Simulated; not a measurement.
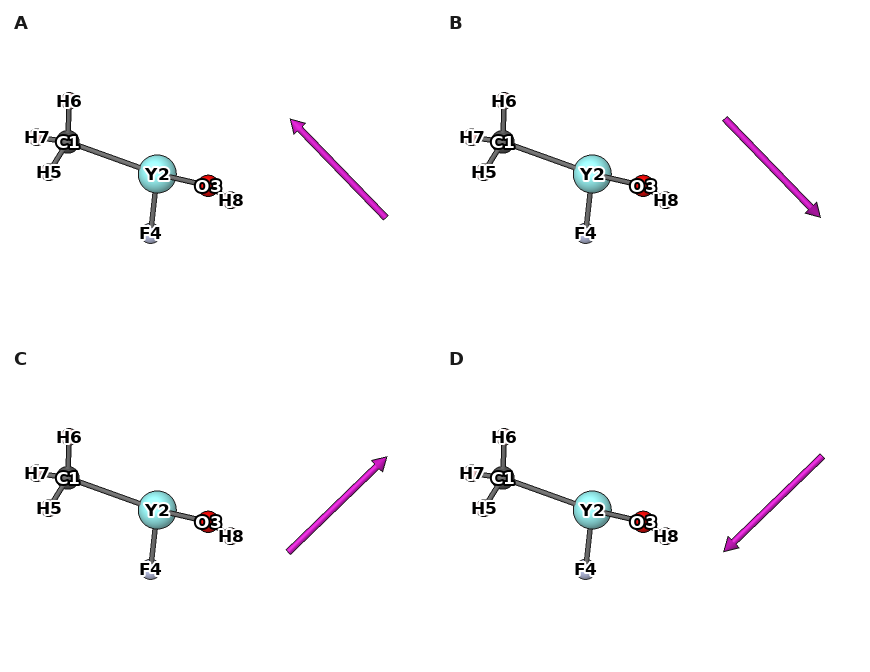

The same molecule four times, each with an arrow. Charge 0, singlet. Computed geometry: PBE-D4/def2-SVP optimisation. No frequency run is at hand to confirm it as a minimum. Properties computed with RKS PBE-D4/def2-SVP, core potentials on Y.

Which arrow points along the dipole moment, from the negative to the positive end?

Answer. C. The dipole moment is 3.33 D; it points from the side of H5 to the side of H8 (the outermost atoms at the two ends).

Timing: the run behind this (8 atoms in its input) took 39 s of wall time on 4 threads (processor not recorded). The program was a development build.
